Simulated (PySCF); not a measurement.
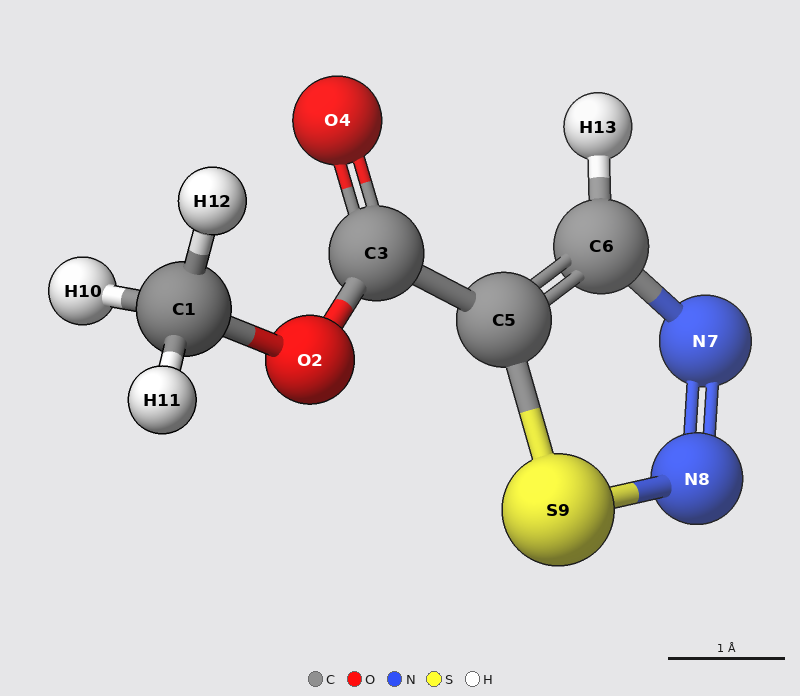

Numbered structure. The geometry was computed by an optimisation with GFN2-xTB. No frequency run is at hand to confirm it as a minimum.

List the bonds and their lengths.

```
  bond  length (Å)     order
 C1–O2       1.421    single
C1–H10       1.092    single
C1–H11       1.087    single
C1–H12       1.091    single
 O2–C3       1.338    single
 C3–O4       1.204    double
 C3–C5       1.466    single
 C5–C6       1.384  aromatic
 C5–S9       1.717  aromatic
 C6–N7       1.335  aromatic
C6–H13       1.073    single
 N7–N8       1.260  aromatic
 N8–S9       1.648  aromatic
```

Time and hardware: the B3LYP/pcJ-1 indirect spin-spin coupling run behind this (13 atoms in its input) needed 74 s of wall time on one thread (processor not recorded).
